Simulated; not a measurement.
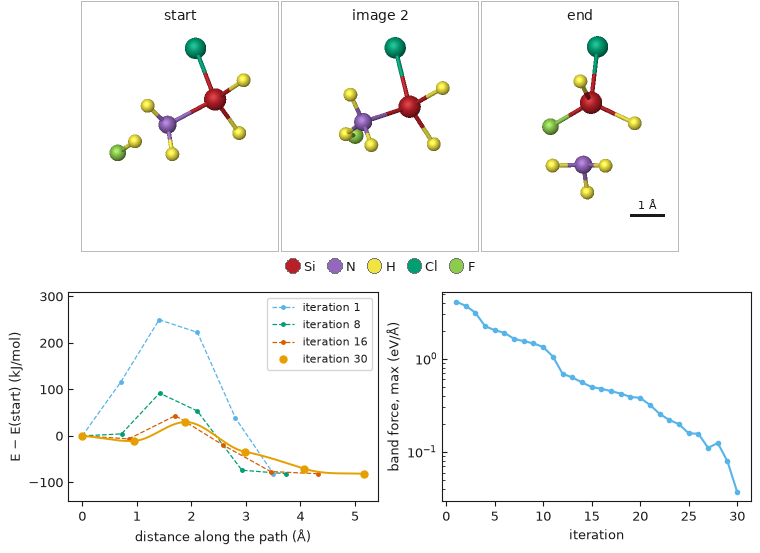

A nudged-elastic-band calculation for SiNH5ClF. Images are numbered from 0 (start) to 5 (end). The plot follows the band through its iterations. The picture is a ball-and-stick view, seen from a free direction.

Method: RKS revPBE-D4/cc-pVDZ. Run with 4 movable images; climbing image.

Q: How did the profile develop, and is the result final?

A: The run is converged, with reservations. The band converged in 30 iterations. The largest component of the band force went from 4.1 to 0.037 eV/Å. The climbing image converged on the top of the path. The largest force component is 0.76 eV/Å at the start and 2.07 eV/Å at the end; unless such forces sit on atoms held in place, that end is no minimum, and the barrier measured from it can be far off. The first iteration put the highest image at 250.0 kJ/mol. Relative to the start the highest point is image 2 at +29.8 kJ/mol and the end lies at −81.5 kJ/mol, but the profile dips to −10.9 kJ/mol at image 1 on the way, so an end point isn't at the bottom of its valley along this path.

The run behind this (9 atoms in its input) took 1.9 min of wall time on 4 threads of Arm Neoverse V1. The command was `dft run in.yaml --threads 4 --pin off --events-out ev --progress --plain --max-ram 9574MiB`. The host was shared, and the program was a development build.
